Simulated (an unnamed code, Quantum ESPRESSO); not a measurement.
# Band line-up of the CuI/GaSb(110) superlattice, 5 + 5 layers, a = 6.027 Å, part 5 of 8

Wanted: the band alignment of the CuI/GaSb(110) superlattice, 5 + 5 layers, a = 6.027 Å.

Quantum ESPRESSO 7.5; plane-wave DFT, LDA, GBRV ultrasoft pseudopotentials; cross-check by the unnamed code with PAW datasets.

So far. Step 3 (SCF with pw.x of bulk CuI): The run needed 19 iterations to bring the estimated error under 1e-07 Ry.

## (8) Band structure of bulk GaSb

b.bands.in reads:

```
&control
  prefix = 'b.bands'
  outdir = './out'
  pseudo_dir = './pseudo'
  calculation = 'bands'
/
&system
  ibrav = 0
  nat = 4
  ntyp = 2
  ecutwfc = 40
  ecutrho = 200
  occupations = 'smearing'
  smearing = 'fd'
  degauss = 0.002
  nbnd = 42
/
&electrons
  conv_thr = 1e-07
  mixing_beta = 0.5
  electron_maxstep = 120
/
ATOMIC_SPECIES
  Ga  69.7230  ga_lda_v1.4.uspp.F.UPF
  Sb  121.7600  sb_lda_v1.4.uspp.F.UPF
CELL_PARAMETERS angstrom
  6.02700000000000 0.00000000000000 0.00000000000000
  0.00000000000000 4.26173257021132 0.00000000000000
  0.00000000000000 0.00000000000000 4.26173257021132
ATOMIC_POSITIONS crystal
  Ga  0.000000000000 0.000000000000 0.000000000000
  Sb  0.250000000000 0.500000000000 0.000000000000
  Ga  0.500000000000 0.500000000000 0.500000000000
  Sb  0.750000000000 0.000000000000 0.500000000000
K_POINTS crystal_b
6
  0.0000000000 0.0000000000 0.0000000000 20
  1.0000000000 0.0000000000 0.0000000000 1
  0.0000000000 0.0000000000 0.0000000000 20
  0.5000000000 0.0000000000 0.5000000000 1
  0.0000000000 0.0000000000 0.0000000000 20
  0.0000000000 0.5000000000 0.5000000000 1
```

Launch:

```
> cp -r out/b.save out/b.bands.save
> cp out/b.xml out/b.bands.xml
> OMP_NUM_THREADS=1 mpirun -n 4 pw.x -nk 4 -in b.bands.in > b.bands.out
```

Log:

```text
[banner, memory and clock lines left out]
Program PWSCF v.7.5 starts

          URL

     Atomic positions and unit cell read from directory:
     ./out/b.bands.save/

     Found identity + (  0.5000 -0.5000 -0.5000) symmetry
     This is a supercell, fractional translations are disabled
     Message from routine setup:
     using ibrav=0 with symmetry is DISCOURAGED, use correct ibrav instead

     G-vector sticks info

     bravais-lattice index     =            0
     lattice parameter (alat)  =      11.3894  a.u.
     unit-cell volume          =     738.7035 (a.u.)^3
     number of atoms/cell      =            4
     number of atomic types    =            2
     number of electrons       =        68.00
     number of Kohn-Sham states=           42
     kinetic-energy cutoff     =      40.0000  Ry
     charge density cutoff     =     200.0000  Ry
     Exchange-correlation=  SLA  PZ   NOGX NOGC
                           (   1   1   0   0   0   0   0)

     celldm(1)=  11.389379  celldm(2)=   0.000000  celldm(3)=   0.000000
     celldm(4)=   0.000000  celldm(5)=   0.000000  celldm(6)=   0.000000

     crystal axes: (cart. coord. in units of alat)
               a(1) = (   1.000000   0.000000   0.000000 )
               a(2) = (   0.000000   0.707107   0.000000 )
               a(3) = (   0.000000   0.000000   0.707107 )

     reciprocal axes: (cart. coord. in units 2 pi/alat)
               b(1) = (  1.000000  0.000000  0.000000 )
               b(2) = (  0.000000  1.414214  0.000000 )
               b(3) = (  0.000000  0.000000  1.414214 )

     PseudoPot. # 1 for Ga read from file:
     ./pseudo/ga_lda_v1.4.uspp.F.UPF
     Pseudo is Ultrasoft + core correction, Zval = 19.0
     Generated by new atomic code, or converted to UPF format
     Using radial grid of  871 points,  6 beta functions with:
                l(1) =   0
                l(2) =   0
                l(3) =   1
                l(4) =   1
                l(5) =   2
                l(6) =   2
     Q(r) pseudized with  8 coefficients,  rinner =    1.250   1.250   1.250
                                                       1.250   1.250

     PseudoPot. # 2 for Sb read from file:
     ./pseudo/sb_lda_v1.4.uspp.F.UPF
     Pseudo is Ultrasoft + core correction, Zval = 15.0
     Generated by new atomic code, or converted to UPF format
     Using radial grid of  891 points,  6 beta functions with:
                l(1) =   0
                l(2) =   0
                l(3) =   1
                l(4) =   1
                l(5) =   2
                l(6) =   2
     Q(r) pseudized with  8 coefficients,  rinner =    1.350   1.350   1.350
                                                       1.350   1.350

     atomic species   valence    mass     pseudopotential
     Ga               19.00    69.72300     Ga( 1.00)
     Sb               15.00   121.76000     Sb( 1.00)

      8 Sym. Ops. (no inversion) found

   Cartesian axes

     site n.     atom                  positions (alat units)
         1        Ga     tau(   1) = (   0.0000000   0.0000000   0.0000000  )
         2        Sb     tau(   2) = (   0.2500000   0.3535534   0.0000000  )
         3        Ga     tau(   3) = (   0.5000000   0.3535534   0.3535534  )
         4        Sb     tau(   4) = (   0.7500000   0.0000000   0.3535534  )

     number of k points=    63  Fermi-Dirac smearing, width (Ry)=  0.0020
                       cart. coord. in units 2pi/alat
        k(    1) = (   0.0000000   0.0000000   0.0000000), wk =   0.0317460
        k(    2) = (   0.0500000   0.0000000   0.0000000), wk =   0.0317460
        k(    3) = (   0.1000000   0.0000000   0.0000000), wk =   0.0317460
        k(    4) = (   0.1500000   0.0000000   0.0000000), wk =   0.0317460
        k(    5) = (   0.2000000   0.0000000   0.0000000), wk =   0.0317460
        k(    6) = (   0.2500000   0.0000000   0.0000000), wk =   0.0317460
        k(    7) = (   0.3000000   0.0000000   0.0000000), wk =   0.0317460
        k(    8) = (   0.3500000   0.0000000   0.0000000), wk =   0.0317460
        k(    9) = (   0.4000000   0.0000000   0.0000000), wk =   0.0317460
        k(   10) = (   0.4500000   0.0000000   0.0000000), wk =   0.0317460
        k(   11) = (   0.5000000   0.0000000   0.0000000), wk =   0.0317460
        k(   12) = (   0.5500000   0.0000000   0.0000000), wk =   0.0317460
        k(   13) = (   0.6000000   0.0000000   0.0000000), wk =   0.0317460
        k(   14) = (   0.6500000   0.0000000   0.0000000), wk =   0.0317460
        k(   15) = (   0.7000000   0.0000000   0.0000000), wk =   0.0317460
        k(   16) = (   0.7500000   0.0000000   0.0000000), wk =   0.0317460
        k(   17) = (   0.8000000   0.0000000   0.0000000), wk =   0.0317460
        k(   18) = (   0.8500000   0.0000000   0.0000000), wk =   0.0317460
        k(   19) = (   0.9000000   0.0000000   0.0000000), wk =   0.0317460
        k(   20) = (   0.9500000   0.0000000   0.0000000), wk =   0.0317460
        k(   21) = (   1.0000000   0.0000000   0.0000000), wk =   0.0317460
        k(   22) = (   0.0000000   0.0000000   0.0000000), wk =   0.0317460
        k(   23) = (   0.0250000   0.0000000   0.0353553), wk =   0.0317460
        k(   24) = (   0.0500000   0.0000000   0.0707107), wk =   0.0317460
        k(   25) = (   0.0750000   0.0000000   0.1060660), wk =   0.0317460
        k(   26) = (   0.1000000   0.0000000   0.1414214), wk =   0.0317460
        k(   27) = (   0.1250000   0.0000000   0.1767767), wk =   0.0317460
        k(   28) = (   0.1500000   0.0000000   0.2121320), wk =   0.0317460
        k(   29) = (   0.1750000   0.0000000   0.2474874), wk =   0.0317460
        k(   30) = (   0.2000000   0.0000000   0.2828427), wk =   0.0317460
        k(   31) = (   0.2250000   0.0000000   0.3181981), wk =   0.0317460
        k(   32) = (   0.2500000   0.0000000   0.3535534), wk =   0.0317460
        k(   33) = (   0.2750000   0.0000000   0.3889087), wk =   0.0317460
        k(   34) = (   0.3000000   0.0000000   0.4242641), wk =   0.0317460
        k(   35) = (   0.3250000   0.0000000   0.4596194), wk =   0.0317460
        k(   36) = (   0.3500000   0.0000000   0.4949747), wk =   0.0317460
        k(   37) = (   0.3750000   0.0000000   0.5303301), wk =   0.0317460
        k(   38) = (   0.4000000   0.0000000   0.5656854), wk =   0.0317460
        k(   39) = (   0.4250000   0.0000000   0.6010408), wk =   0.0317460
        k(   40) = (   0.4500000   0.0000000   0.6363961), wk =   0.0317460
        k(   41) = (   0.4750000   0.0000000   0.6717514), wk =   0.0317460
        k(   42) = (   0.5000000   0.0000000   0.7071068), wk =   0.0317460
        k(   43) = (   0.0000000   0.0000000   0.0000000), wk =   0.0317460
[...]
-6.6274  -6.5771  -6.5718  -6.5715  -6.5442  -6.5436  -6.5298  -6.5161
    -6.5155  -6.5131  -3.2263  -0.6827   1.5252   5.6182   5.6764   7.3299
     8.2345   8.2351   9.7777   9.8354  10.0396  11.0958  11.7454  11.7456
    14.7078  16.2477

          k = 0.0000 0.1414 0.1414 (  3145 PWs)   bands (ev):

   -85.7144 -85.7140 -85.7139 -85.7138 -85.7134 -85.7134 -20.1944 -20.1926
   -20.1915 -20.1907 -20.1859 -20.1849 -20.1701 -20.1682 -20.1672 -20.1637
    -6.6265  -6.5797  -6.5706  -6.5703  -6.5454  -6.5442  -6.5287  -6.5165
    -6.5153  -6.5135  -3.1631  -0.6757   1.5449   5.4918   5.5841   6.9000
     8.0371   8.0377  10.0764  10.1406  10.3199  11.0082  12.0218  12.0220
    15.0232  15.8005

          k = 0.0000 0.1768 0.1768 (  3143 PWs)   bands (ev):

   -85.7144 -85.7140 -85.7138 -85.7138 -85.7134 -85.7134 -20.1939 -20.1928
   -20.1911 -20.1903 -20.1865 -20.1849 -20.1699 -20.1682 -20.1671 -20.1639
    -6.6254  -6.5829  -6.5691  -6.5688  -6.5467  -6.5448  -6.5275  -6.5171
    -6.5152  -6.5140  -3.0822  -0.6678   1.5673   5.3617   5.4886   6.4726
     7.8231   7.8237  10.2867  10.4290  10.6572  11.0330  12.3368  12.3370
    15.3247  15.4757

          k = 0.0000 0.2121 0.2121 (  3147 PWs)   bands (ev):

   -85.7144 -85.7139 -85.7139 -85.7139 -85.7134 -85.7134 -20.1932 -20.1931
   -20.1907 -20.1899 -20.1871 -20.1849 -20.1696 -20.1682 -20.1670 -20.1641
    -6.6244  -6.5866  -6.5673  -6.5670  -6.5480  -6.5453  -6.5263  -6.5179
    -6.5150  -6.5146  -2.9840  -0.6598   1.5905   5.2398   5.3992   6.0486
     7.6033   7.6039  10.2477  10.8235  11.0421  11.1847  12.6790  12.6792
    15.0816  15.1036

          k = 0.0000 0.2475 0.2475 (  3149 PWs)   bands (ev):

   -85.7144 -85.7139 -85.7139 -85.7139 -85.7134 -85.7134 -20.1933 -20.1925
   -20.1902 -20.1894 -20.1878 -20.1849 -20.1694 -20.1683 -20.1668 -20.1644
    -6.6233  -6.5906  -6.5653  -6.5650  -6.5493  -6.5457  -6.5251  -6.5188
    -6.5153  -6.5148  -2.8688  -0.6526   1.6120   5.1355   5.3229   5.6287
     7.3850   7.3856  10.1257  11.2487  11.3396  11.4671  13.0406  13.0409
    14.5481  14.5897

          k = 0.0000 0.2828 0.2828 (  3157 PWs)   bands (ev):

   -85.7145 -85.7140 -85.7140 -85.7138 -85.7135 -85.7134 -20.1936 -20.1919
   -20.1897 -20.1889 -20.1885 -20.1849 -20.1691 -20.1684 -20.1666 -20.1646
    -6.6225  -6.5949  -6.5631  -6.5628  -6.5503  -6.5461  -6.5240  -6.5199
    -6.5160  -6.5146  -2.7371  -0.6469   1.6296   5.0560   5.2135   5.2649
     7.1732   7.1738   9.9837  11.4134  11.6898  11.9257  13.4162  13.4164
    14.0129  14.0263

          k = 0.0000 0.3182 0.3182 (  3171 PWs)   bands (ev):

   -85.7145 -85.7140 -85.7140 -85.7140 -85.7136 -85.7135 -20.1939 -20.1913
   -20.1891 -20.1890 -20.1883 -20.1849 -20.1689 -20.1685 -20.1663 -20.1648
    -6.6220  -6.5992  -6.5608  -6.5605  -6.5510  -6.5463  -6.5232  -6.5211
    -6.5166  -6.5144  -2.5895  -0.6432   1.6411   4.8039   5.0062   5.2288
     6.9714   6.9719   9.8434  11.3816  12.1094  12.4111  13.4775  13.5365
    13.8019  13.8020

          k = 0.0000 0.3536 0.3536 (  3191 PWs)   bands (ev):

   -85.7146 -85.7142 -85.7141 -85.7140 -85.7137 -85.7136 -20.1942 -20.1913
   -20.1890 -20.1885 -20.1877 -20.1849 -20.1688 -20.1686 -20.1660 -20.1650
    -6.6219  -6.6035  -6.5584  -6.5581  -6.5512  -6.5464  -6.5229  -6.5223
    -6.5169  -6.5142  -2.4268  -0.6419   1.6451   4.4007   4.9892   5.2165
     6.7820   6.7825   9.7137  11.2597  12.3375  12.8421  13.0253  13.2895
    14.1946  14.1948

          k = 0.0000 0.3889 0.3889 (  3172 PWs)   bands (ev):

   -85.7144 -85.7141 -85.7140 -85.7140 -85.7136 -85.7135 -20.1946 -20.1918
   -20.1885 -20.1880 -20.1872 -20.1849 -20.1688 -20.1687 -20.1657 -20.1650
    -6.6221  -6.6078  -6.5559  -6.5556  -6.5509  -6.5463  -6.5236  -6.5231
    -6.5167  -6.5140  -2.2501  -0.6432   1.6411   4.0051   5.0061   5.2288
     6.6068   6.6074   9.5986  11.0796  12.1094  12.4113  13.4773  13.5366
    14.5921  14.5922

          k = 0.0000 0.4243 0.4243 (  3166 PWs)   bands (ev):

   -85.7144 -85.7141 -85.7140 -85.7139 -85.7136 -85.7135 -20.1949 -20.1926
   -20.1878 -20.1874 -20.1866 -20.1849 -20.1690 -20.1687 -20.1654 -20.1650
    -6.6226  -6.6118  -6.5535  -6.5533  -6.5502  -6.5461  -6.5249  -6.5238
    -6.5162  -6.5138  -2.0606  -0.6469   1.6296   3.6186   5.0558   5.2649
     6.4473   6.4479   9.5007  10.8705  11.6898  11.9259  14.0129  14.0261
    14.9922  14.9924

          k = 0.0000 0.4596 0.4596 (  3166 PWs)   bands (ev):

   -85.7144 -85.7141 -85.7140 -85.7139 -85.7136 -85.7135 -20.1951 -20.1933
   -20.1870 -20.1869 -20.1861 -20.1849 -20.1691 -20.1688 -20.1651 -20.1649
    -6.6235  -6.6155  -6.5513  -6.5510  -6.5491  -6.5457  -6.5262  -6.5248
    -6.5156  -6.5136  -1.8602  -0.6527   1.6121   3.2434   5.1353   5.3229
     6.3046   6.3051   9.4213  10.6533  11.2487  11.4673  14.5482  14.5894
    15.3929  15.3931

          k = 0.0000 0.4950 0.4950 (  3168 PWs)   bands (ev):

   -85.7144 -85.7141 -85.7140 -85.7139 -85.7136 -85.7135 -20.1954 -20.1940
   -20.1864 -20.1863 -20.1856 -20.1849 -20.1693 -20.1690 -20.1649 -20.1648
    -6.6245  -6.6189  -6.5491  -6.5489  -6.5478  -6.5453  -6.5274  -6.5260
    -6.5149  -6.5134  -1.6516  -0.6599   1.5906   2.8825   5.2395   5.3992
     6.1794   6.1799   9.3614  10.4410  10.8235  11.0424  15.1036  15.1586
    15.7913  15.7914

          k = 0.0000 0.5303 0.5303 (  3176 PWs)   bands (ev):

   -85.7144 -85.7141 -85.7141 -85.7140 -85.7136 -85.7136 -20.1957 -20.1947
   -20.1859 -20.1857 -20.1851 -20.1849 -20.1694 -20.1692 -20.1647 -20.1646
    -6.6257  -6.6219  -6.5473  -6.5470  -6.5464  -6.5448  -6.5285  -6.5272
    -6.5143  -6.5132  -1.4388  -0.6678   1.5675   2.5400   5.3614   5.4887
     6.0724   6.0729   9.3213  10.2419  10.4290  10.6574  15.6619  15.7229
    16.1831  16.1832

          k = 0.0000 0.5657 0.5657 (  3182 PWs)   bands (ev):

   -85.7145 -85.7141 -85.7141 -85.7141 -85.7137 -85.7136 -20.1959 -20.1952
   -20.1856 -20.1851 -20.1849 -20.1848 -20.1695 -20.1693 -20.1645 -20.1644
    -6.6267  -6.6244  -6.5456  -6.5454  -6.5450  -6.5442  -6.5295  -6.5284
    -6.5138  -6.5131  -1.2279  -0.6757   1.5451   2.2226   5.4914   5.5841
     5.9842   5.9848   9.3011  10.0616  10.0765  10.3202  16.2055  16.2656
    16.5612  16.5613

          k = 0.0000 0.6010 0.6010 (  3190 PWs)   bands (ev):

   -85.7145 -85.7142 -85.7141 -85.7141 -85.7137 -85.7137 -20.1960 -20.1957
   -20.1853 -20.1849 -20.1847 -20.1845 -20.1696 -20.1695 -20.1643 -20.1643
    -6.6277  -6.6264  -6.5443  -6.5442  -6.5438  -6.5436  -6.5302  -6.5295
    -6.5134  -6.5130  -1.0289  -0.6828   1.5254   1.9404   5.6178   5.6764
     5.9153   5.9158   9.2998   9.7778   9.9043  10.0398  16.7087  16.7588
    16.9129  16.9130

          k = 0.0000 0.6364 0.6364 (  3180 PWs)   bands (ev):

   -85.7145 -85.7141 -85.7141 -85.7140 -85.7136 -85.7136 -20.1961 -20.1960
   -20.1851 -20.1849 -20.1843 -20.1842 -20.1696 -20.1696 -20.1642 -20.1642
    -6.6284  -6.6279  -6.5433  -6.5432  -6.5430  -6.5429  -6.5308  -6.5304
    -6.5131  -6.5129  -0.8577  -0.6883   1.5101   1.7095   5.7258   5.7547
     5.8658   5.8663   9.3145   9.5472   9.7752   9.8273  17.1294  17.1601
    17.2152  17.2153

          k = 0.0000 0.6718 0.6718 (  3176 PWs)   bands (ev):

   -85.7144 -85.7140 -85.7140 -85.7140 -85.7136 -85.7136 -20.1962 -20.1962
   -20.1849 -20.1849 -20.1841 -20.1841 -20.1697 -20.1697 -20.1641 -20.1641
    -6.6289  -6.6287  -6.5427  -6.5427  -6.5426  -6.5423  -6.5312  -6.5310
    -6.5130  -6.5128  -0.7373  -0.6919   1.5004   1.5533   5.7997   5.8078
     5.8360   5.8365   9.3370   9.4001   9.6835   9.6938  17.4114  17.4207
    17.4300  17.4301

          k = 0.0000 0.7071 0.7071 (  3176 PWs)   bands (ev):

   -85.7144 -85.7140 -85.7140 -85.7140 -85.7136 -85.7136 -20.1962 -20.1962
   -20.1849 -20.1849 -20.1841 -20.1841 -20.1697 -20.1697 -20.1641 -20.1641
    -6.6290  -6.6290  -6.5425  -6.5425  -6.5424  -6.5421  -6.5314  -6.5312
    -6.5129  -6.5127  -0.6931  -0.6931   1.4971   1.4972   5.8261   5.8261
     5.8266   5.8266   9.3493   9.3493   9.6482   9.6482  17.5098  17.5098
    17.5099  17.5100

     XML data file, pseudopotentials, collected wavefunctions

```

Numbers from this step:

| Item | Value |
| --- | --- |
| valence top, on the run's zero | 8.553 eV |
| conduction bottom, on the run's zero | 8.698 eV |
| gap by band count | 0.1453 eV |

Band numbers count within the set of bands kept for display; the cell holds two formula units, so the X point along 001 folds onto the zone centre. Electronic bands along the path, in eV, zero at the Fermi level; v1 is the highest filled band, c1 the lowest empty one:

```
point     v4     v3     v2     v1    c1    c2    c3    c4
    L  -1.31  -1.31  -1.31  -1.31  0.29  0.29  3.67  3.67
    Γ  -2.82  -0.09  -0.09  -0.09  0.06  0.71  1.01  2.68
    X  -2.82  -2.82  -2.82  -2.82  0.71  0.71  1.01  1.01
```

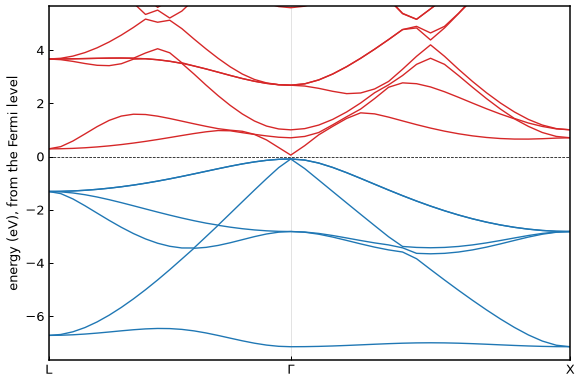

Electronic bands along the path; lines of filled and empty bands in two colours.

An edge by band count lies at the Fermi level or within reach of the smearing, so that band is partly filled.

## (9) Potential by pp.x of bulk GaSb

b.pot.in reads:

```
&inputpp
  prefix = 'b'
  outdir = './out'
  filplot = 'b.pot.dat'
  plot_num = 11
/
```

Launch:

```
> OMP_NUM_THREADS=1 mpirun -n 4 pp.x -in b.pot.in > b.pot.out
```

## (10) Planar and running averages of bulk GaSb

b.avg.in reads:

```
1
b.pot.dat
1.0
40
3
8.0535073741
```

Launch:

```
> OMP_NUM_THREADS=1 average.x < b.avg.in > b.avg.out
```

Read from the output:

```
average.x's running mean over the crystal, on the run's own zero                  : 4.046 eV
mean potential by an exact Fourier window over the crystal, on the run's own zero : 4.046 eV
```

(Continued in part 6 of 8.)

[Logs are printed without paths, hosts, clocks, repeated set-up lines and the standing remarks that a program may print on its own settings, such as how far it seeks lower states.]

[Hosts, paths, dates, database ids (printed as entryN), source tags and the programs' standing remarks are cut or masked in the printed files.]

[Maps of the electrostatic potential energy from the unnamed code leave out the sawtooth potential of an applied field or a dipole correction, so their vacuum need not be flat; planar profiles and work functions include it.]
